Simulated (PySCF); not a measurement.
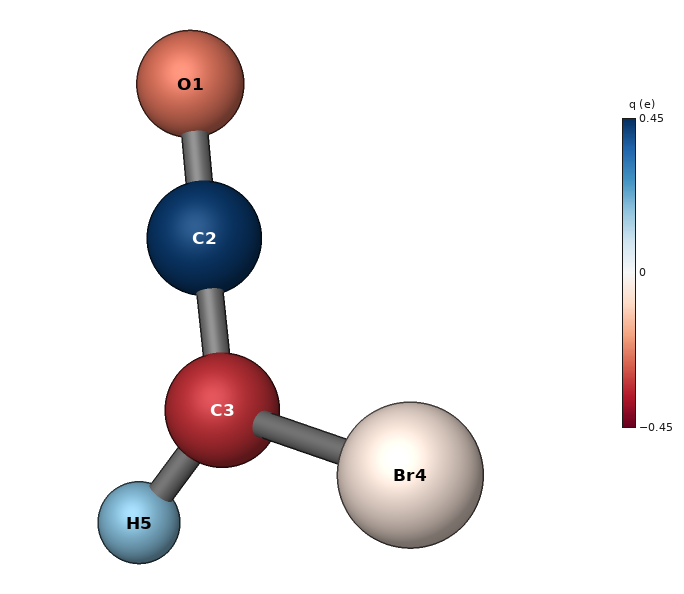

Atoms are coloured by their Mulliken charges. The geometry was computed by an optimisation with GFN2-xTB. No frequency run is at hand to confirm it as a minimum. Method: PBE0/pcSseg-1, gas phase (PySCF 2.14.0).

> Which atom carries the highest charge (most positive or least negative)?

C2 (0.43 e).

> And the lowest?

C3 (−0.33 e).

Give the Mulliken charges atom by atom.

| atom | value (e) |
| --- | --- |
| O1 | −0.25 |
| C2 | 0.43 |
| C3 | −0.33 |
| Br4 | −0.05 |
| H5 | 0.19 |

Mulliken values depend strongly on the basis set and can even reverse the polarity of a bond. The geometry is semi-empirical. Around Br such bond lengths and angles can be off by a tenth of an ångström or more and by several degrees, and values that hang on the shape move with them.

Run time: the PBE0/pcSseg-1 NMR shielding run behind this (5 atoms in its input) took 4.3 s of wall time on one thread (processor not recorded).
